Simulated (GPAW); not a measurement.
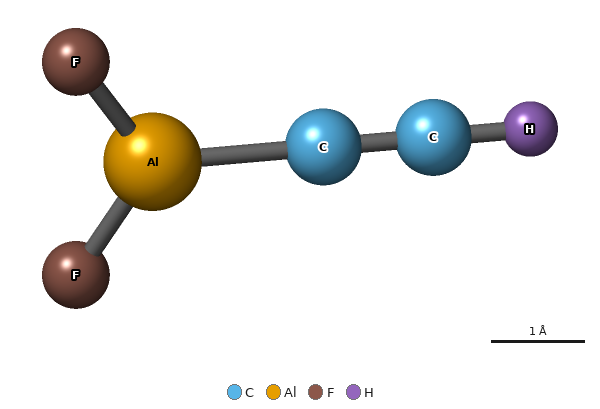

**Figure 1.** The structure (ball-and-stick view, seen at a tilt). Sticks mark near contacts.

**Property calculation of C2HAlF2**

System: C2HAlF2.
Method: RPBE/real-space grid, RKS, scalar-relativistic datasets (GPAW 26.7.0).

Some settings of this run were made unusual or wrong on purpose. The geometry comes from this level: PBE0-D4/def2-TZVP.

## The input (calc.py)
```python
import numpy as np
from ase import Atoms
from ase.units import Debye
from gpaw import GPAW

# Geometry
atoms = Atoms('CCAlFFH',
    positions=[[ -1.009600,   0.675600,   1.373000],
               [ -0.344400,   0.226600,   0.470000],
               [  0.688500,  -0.470600,  -0.933100],
               [  0.677800,  -2.069600,  -1.273800],
               [  1.626900,   0.502000,  -1.853000],
               [ -1.597100,   1.072100,   2.170500]])
atoms.center(vacuum=4.5)

# Calculator
gpaw_calc = GPAW(mode='fd', h=0.5, xc='RPBE', maxiter=79, txt='-')
atoms.calc = gpaw_calc

energy = atoms.get_potential_energy()
print(f'Energy = {energy:.5f} eV')
forces = atoms.get_forces()
print('Forces (eV/Ang)')
for symbol, f in zip(atoms.symbols, forces):
    print(f'{symbol:2} {f[0]:9.4f} {f[1]:9.4f} {f[2]:9.4f}')
dipole = atoms.get_dipole_moment() / Debye
print(f'Dipole                  {np.linalg.norm(dipole):.3f} D')
homo, lumo = gpaw_calc.get_homo_lumo()
print(f'HOMO = {homo:.3f} eV')
print(f'LUMO = {lumo:.3f} eV')
print(f'Gap = {lumo - homo:.3f} eV')
```

Hardware: 1 thread of AMD EPYC (Zen 3), 189 GiB of memory available, shared host.

Launch command:
```bash
python calc.py
```

## What the program printed
```
__  _  _
 | _ |_)|_||  |
 |__||  | ||/\| - 26.7.0

units:  Angstrom and eV
cores:  1
OpenMP: False

Versions:
  Python: 3.12.14
  ASE:    3.29.0
  Numpy:  2.5.5
  Scipy:  1.18.1
  Libxc:  7.0.0

Input parameters:
  mode=FD(),
  h=0.5,
  maxiter=79,
  xc=XC(name='RPBE')

Diagonalizing LCAO Hamiltonian
Converting LCAO to fd mode
        .-----------------------------.
       /|                             |
      / |                             |
     /  |                             |
    /   |                             |
   /    |                             |
  /     |                             |
 *      |                             |
 |      |       H                     |
 |      |         C                   |
 |      |                             |
 |      |          C                  |
 |      |                             |
 |      |            Al F             |
 |      |           F                 |
 |      |                             |
 |      .-----------------------------.
 |     /                             /
 |    /                             /
 |   /                             /
 |  /                             /
 | /                             /
 |/                             /
 *-----------------------------*

Atoms  # Å, Bohr magnetons
|   | symbol |        x |        y |        z |    initial magnetic moments |
|---|--------|----------|----------|----------|-----------------------------|
| 0 |      C | 5.087500 | 7.245200 | 7.726000 | ( 0.0000,  0.0000,  0.0000) |
| 1 |      C | 5.752700 | 6.796200 | 6.823000 | ( 0.0000,  0.0000,  0.0000) |
| 2 |     Al | 6.785600 | 6.099000 | 5.419900 | ( 0.0000,  0.0000,  0.0000) |
| 3 |      F | 6.774900 | 4.500000 | 5.079200 | ( 0.0000,  0.0000,  0.0000) |
| 4 |      F | 7.724000 | 7.071600 | 4.500000 | ( 0.0000,  0.0000,  0.0000) |
| 5 |      H | 4.500000 | 7.641700 | 8.523500 | ( 0.0000,  0.0000,  0.0000) |

Unit cell  # Å
| periodic |         x |         y |         z |   lengths |    angles |
|----------|-----------|-----------|-----------|-----------|-----------|
|       no | 12.224000 |  0.000000 |  0.000000 | 12.224000 | 90.000000 |
|       no |  0.000000 | 12.141700 |  0.000000 | 12.141700 | 90.000000 |
|       no |  0.000000 |  0.000000 | 13.023500 | 13.023500 | 90.000000 |

Number of symmetries: 1
Symmetry operations  # r_c * U_cc + t_c -> r_c
|   | kind |            matrix            |
|---|------|------------------------------|
| 0 |  E   |  1, 0, 0,  0, 1, 0,  0, 0, 1 |

BZ-sampling:
  Number of BZ points: 1
  Number of IBZ points: 1

  Monkhorst-Pack size: [1, 1, 1]
  Monkhorst-Pack shift: [0, 0, 0]

K-points  # in reciprocal-cell coordinates
|   |                                coordinates |     weight |
|---|--------------------------------------------|------------|
| 0 | (  0.00000000,   0.00000000,   0.00000000) | 1.00000000 |

Uniform wave function grid shape: (np.int64(23), np.int64(23), np.int64(27))
Spin-components: 1 (collinear spins)
Bands:           20
Projectors:      28
Spin-degeneracy: 2
Datatype:        float64

  Storage: CPU
  Wave functions: 2_285_280 bytes (2_285_280 per core)

Parallelization:
  kpt:    1
  domain: 1
  band:   1

Density:
  Valence electrons: 26.0
  Components: 1
  Grid points: [24 24 28]
  Charge: 0.0  # |e|

Potential:
  Grid points: [24 24 28]

species:
  C:
    name:    Carbon
    Z:       6.0
    valence: 4
    core:    2
    charge:  0.0  # [|e|]
    file:    C.RPBE.gz
    compensation charges:
      type: gauss
      rc: 0.20  # [Å]
      lmax: 2
    cutoffs:
      filter: 1.14  # [Å]
      core: 1.14  # [Å]
    projectors
    | kind |    occ | energy [eV] | rcut [Å] |
    |------|--------|-------------|----------|
    |   2s |  2.000 |     -13.815 |    0.635 |
    |   2p |  2.000 |      -5.254 |    0.635 |
    |    s |        |      13.396 |    0.635 |
    |    p |        |      21.957 |    0.635 |
    |    d |        |       0.000 |    0.635 |

    Using partial waves for C as LCAO basis

  Al:
    name:    Aluminium
    Z:       13.0
    valence: 3
    core:    10
    charge:  0.0  # [|e|]
    file:    Al.RPBE.gz
    compensation charges:
      type: gauss
      rc: 0.34  # [Å]
      lmax: 2
    cutoffs:
      filter: 1.91  # [Å]
      core: 2.36  # [Å]
    projectors
    | kind |    occ | energy [eV] | rcut [Å] |
    |------|--------|-------------|----------|
    |   3s |  2.000 |      -7.732 |    1.085 |
    |   3p |  1.000 |      -2.717 |    1.085 |
    |    s |        |      19.479 |    1.085 |
    |    p |        |      24.495 |    1.085 |
    |    d |        |       0.000 |    1.085 |

    Using partial waves for Al as LCAO basis

  F:
    name:    Fluorine
    Z:       9.0
    valence: 7
    core:    2
    charge:  0.0  # [|e|]
    file:    F.RPBE.gz
    compensation charges:
      type: gauss
      rc: 0.20  # [Å]
      lmax: 2
    cutoffs:
      filter: 1.14  # [Å]
      core: 0.74  # [Å]
    projectors
    | kind |    occ | energy [eV] | rcut [Å] |
    |------|--------|-------------|----------|
    |   2s |  2.000 |     -29.979 |    0.635 |
    |   2p |  5.000 |     -11.057 |    0.635 |
    |    s |        |      -2.768 |    0.635 |
    |    p |        |      16.154 |    0.635 |
    |    d |        |       0.000 |    0.635 |

    Using partial waves for F as LCAO basis

  H:
    name:    Hydrogen
    Z:       1.0
    valence: 1
    core:    0
    charge:  0.0  # [|e|]
    file:    H.RPBE.gz
    compensation charges:
      type: gauss
      rc: 0.15  # [Å]
      lmax: 2
    cutoffs:
      filter: 0.85  # [Å]
      core: 0.53  # [Å]
    projectors
    | kind |    occ | energy [eV] | rcut [Å] |
    |------|--------|-------------|----------|
    |   1s |  1.000 |      -6.572 |    0.476 |
    |    s |        |      20.639 |    0.476 |
    |    p |        |       0.000 |    0.476 |

    Using partial waves for H as LCAO basis

Reference energy: -14110.787685  # eV

eigensolver:
  PPCG
  Converge bands: occupied
  niter=2

density mixing:
  MSR1-Mixer
  Pratt-step length: 0.05
  Maximum mixing coefficient: 0.75
  Old densities: 10
  SVD Regularization: 0.005
  Good broyden scale: 1.0
  Trust region scale: 1.0
  Backstep threshold: 4.0
  History deletion threshold: 6.0
  Fourier metric: weight=20.0, sigma=0.015

occupation numbers:
  # Zero width

FastPoissonSolver using
    Stencil: 6*3+1=19 point O(h^6) finite-difference Laplacian
    FFT axes: []
    FST axes: [np.int64(0), np.int64(1), np.int64(2)]

xc functional:
  name: RPBE with 2 nearest neighbor stencil
interpolation: tri-quintic # 5. degree polynomial

Initialization done in: 1.226 s

convergence criteria:
- Maximum [total energy] change in last 3 cyles: 0.0005 eV / valence electron
- Maximum integral of absolute [dens]ity change: 0.0001 electrons / valence electron
- Maximum integral of absolute [eigenst]ate change: 4e-08 eV^2 / valence electron
maximum number of iterations: 79

SCF iterations
|iter     |     time |      energy | eigst |  dens |
|---------|----------|-------------|-------|-------|
|iter:   1| 00:00:02 |   18.665266 | +1.94 |       |
|iter:   2| 00:00:03 |   29.067944 | +1.22 | -0.17 |
|iter:   3| 00:00:03 |   78.679227 | +1.36 | -0.19 |
|iter:   4| 00:00:04 |  102.940679 | +1.43 | -0.24 |
|iter:   5| 00:00:04 |  104.237025 | +0.42 | -0.62 |
|iter:   6| 00:00:05 |  104.382965 | -0.28 | -0.90 |
|iter:   7| 00:00:05 |  104.339663 | -0.69 | -1.17 |
|iter:   8| 00:00:06 |  104.413067 | -1.24 | -1.46 |
|iter:   9| 00:00:07 |  104.408721 | -1.67 | -1.95 |
|iter:  10| 00:00:07 |  104.409838c| -2.31 | -2.13 |
|iter:  11| 00:00:08 |  104.409352c| -2.84 | -2.51 |
|iter:  12| 00:00:08 |  104.409187c| -3.29 | -2.92 |
|iter:  13| 00:00:09 |  104.409169c| -3.76 | -3.17 |
|iter:  14| 00:00:09 |  104.409147c| -4.19 | -3.84 |
|iter:  15| 00:00:10 |  104.409139c| -4.64 | -4.11c|
|iter:  16| 00:00:10 |  104.409135c| -4.96 | -4.60c|
|iter:  17| 00:00:11 |  104.409134c| -5.28 | -4.81c|
|iter:  18| 00:00:11 |  104.409133c| -5.61 | -5.02c|
|iter:  19| 00:00:12 |  104.409133c| -5.92 | -5.17c|
|iter:  20| 00:00:12 |  104.409133c| -6.21 | -5.47c|
|iter:  21| 00:00:13 |  104.409132c| -6.55 | -5.48c|
|iter:  22| 00:00:13 |  104.409132c| -6.88 | -5.70c|
|iter:  23| 00:00:14 |  104.409132c| -7.26 | -5.93c|
|iter:  24| 00:00:14 |  104.409132c| -7.42c| -5.98c|

Converged in 24 steps
SCF loop duration: 12.747 s (0.531 s/step)
Energy contributions relative to reference atoms: (reference = -14110.787685)

Energy contributions:
  Kinetic:         -77.190791
  Coulomb:         289.383397
  Zero:            -90.994872
  External:          0.000000
  Xc:              -16.788602
  Entropy:           0.000000
  Spinorbit:         0.000000
  ----------------------------
  Free energy:     104.409132
  Extrapolated:    104.409132

dipole moment: (0.224931, 0.091269, -0.318474)  # |e|*Ang

Fermi level: -3.846
Eigenvalues  # (at kpt = [0.000, 0.000, 0.000])
| band index |      eig [eV] | occ [0-2] |
|------------|---------------|-----------|
|          0 |       -70.745 |     2.000 |
|        ... |               |           |
|          5 |       -14.950 |     2.000 |
|          6 |       -11.661 |     2.000 |
|          7 |       -10.266 |     2.000 |
|          8 |        -9.661 |     2.000 |
|          9 |        -7.410 |     2.000 |
|         10 |        -6.231 |     2.000 |
|         11 |        -5.349 |     2.000 |
|         12 |        -4.364 |     2.000 |
|         13 |        -3.327 |     0.000 |
|         14 |        -2.917 |     0.000 |
|         15 |        -2.457 |     0.000 |
|         16 |        -1.650 |     0.000 |
|         17 |        -0.355 |     0.000 |
|         18 |         0.122 |     0.000 |
|         19 |         0.252 |     0.000 |

Gap: 1.037 eV
Transition (v -> c):
  (s=0, k=0, n=12, [0.00, 0.00, 0.00]) -> (s=0, k=0, n=13, [0.00, 0.00, 0.00])
No difference between direct/indirect transitions
vacuum-level: 0.000  # V
Energy = 104.40913 eV

Forces  # eV/Ang
|          x |          y |          z |
|------------|------------|------------|
|  -35.03835 |  -31.67485 |  226.03548 |  # C    0
|  -23.84503 | -193.91971 |  -46.83275 |  # C    1
|  -12.24477 |    5.75329 |   17.03585 |  # Al   2
|  482.91962 | -359.44519 | -173.52629 |  # F    3
|  989.16236 |   -4.92691 |  562.40373 |  # F    4
| -184.48686 |  134.03846 |  110.48477 |  # H    5

Force computation time: 0.023  # s
Forces (eV/Ang)
C   -35.0383  -31.6748  226.0355
C   -23.8450 -193.9197  -46.8328
Al  -12.2448    5.7533   17.0358
F   482.9196 -359.4452 -173.5263
F   989.1624   -4.9269  562.4037
H  -184.4869  134.0385  110.4848
Dipole                  1.923 D
HOMO = -4.364 eV
LUMO = -3.327 eV
Gap = 1.037 eV
```

## Outcome

| quantity | value |
| --- | --- |
| outcome | converged |
| energy relative to the program's reference atoms | 104.4091 eV |
| largest force | 1137.877 eV/Å |
| HOMO | −4.36 eV |
| LUMO | −3.33 eV |
| dipole moment | 1.92 D |
| wall time | 16 s |
| peak memory | 0.15 GiB |

## Diagnosis

Some settings of this run were drawn to be unusual or wrong (h set to 0.5 (from 0.2)). It converged; results that depend on the unusual settings are not reference values. On so coarse a grid the energy depends on the position of the molecule, which gives spurious forces.
